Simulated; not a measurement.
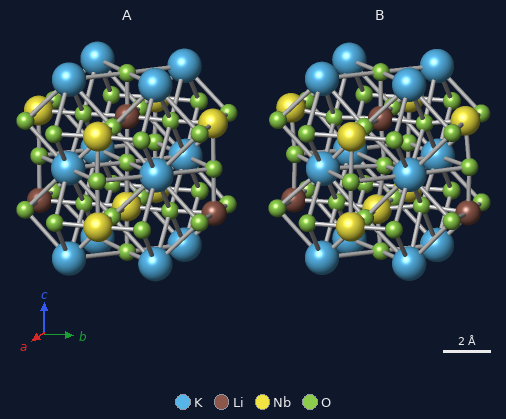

Two geometries of a defect cell of composition K8Li2Nb6O24, drawn at one scale. One is the start of a relaxation, the other its converged end. The picture is a ball-and-stick view of the atoms within 5.0 Å of the atom that moves most (axes of the cell of the calculation (origin shifted)), seen slightly off an axis.

Computed with DFT, PBEsol, PAW, plane waves. (plane-wave cutoff 420 eV; k-point mesh 1 × 1 × 1; mesh shifted by (0.25, 0.25, 0.25); collinear spin; atoms relaxed in a fixed cell; force threshold 0.03 eV/Å; at most 80 steps)

Which of the two is the end point?

Structure B is the relaxed one. The atoms of the start lie slightly off their symmetric places, so part of the fall in energy undoes that. The energy falls by 0.964 eV per cell of the calculation in 11 geometry steps. Largest force component: 1.5 eV/Å at the start, 0.029 eV/Å at the end. An O atom moves most: 0.24 Å roughly along [0 3 −2]. Largest moves by element: O 0.24 Å, Nb 0.17 Å, K 0.11 Å, Li 0.09 Å. The cell stays as it was. Some distances before and after: K–O 2.854 → 2.632 Å, K–O 2.866 → 2.653 Å, K–Nb 3.475 → 3.283 Å, K–O 2.835 → 2.663 Å. Among the angles between lasting bonds that change: O–Nb–O 90.9° → 72.5°, Li–O–Nb 179.4° → 166.3°, O–Nb–O 177.7° → 165.9°. The program noted that the starting moments weren't kept.

Limits of the set-up: the periodic images lie only 8.0 Å apart, so the values are limited by the cell's size.

Cost: the PBEsol relaxation behind this (40 atoms in its input) needed 20 s of wall time on one NVIDIA GB200 GPU, with 8 threads of Arm Neoverse V2. The command was `dft run in.yaml --threads 8 --pin off --max-ram 118750MiB --runs-dir r --events-out ev --progress --plain --backend cuda --devices 0, --max-vram 170GiB`. The host was shared, so the time is rough. The program was a development build.
